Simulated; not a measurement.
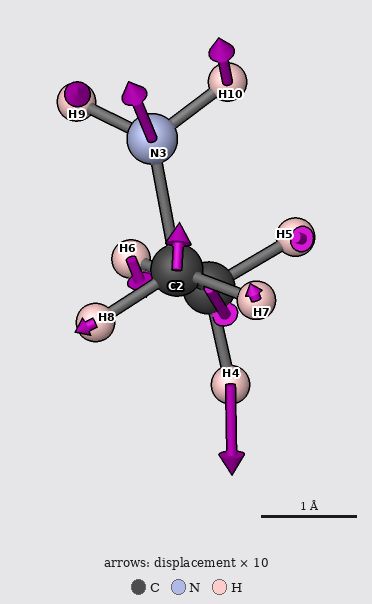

A relaxation of C₂H₇N (coarse preliminary run). The starting structure is drawn; purple arrows show the displacements, 10 times their true length. The two geometries are superimposed by the best rigid fit.

The picture is a ball-and-stick view, seen from a free direction.

The start comes from a force field.

Computed with RKS PBE-D4/def2-SVP. Set-up: force threshold 0.03 eV/Å; at most 200 steps.

What did the optimiser do to the structure, and how much energy did it gain?

Over 3 geometry steps the energy falls by 0.346 eV. The largest force component goes from 2.4 to 0.025 eV/Å. The largest move after the best rigid fit is that of an H atom, 0.10 Å. By element the largest moves are H 0.10 Å, N 0.09 Å, C 0.09 Å. Some distances before and after: C–C 1.454 → 1.534 Å, C–H 1.055 → 1.113 Å, C–N 1.429 → 1.461 Å, H–N 1.060 → 1.029 Å. Bond angles that change, for instance: C–C–N 110.2° → 116.3°, H–C–H 102.7° → 107.6°, C–C–H 115.2° → 111.1°. The run took of the order of 8 core-seconds on a shared host.
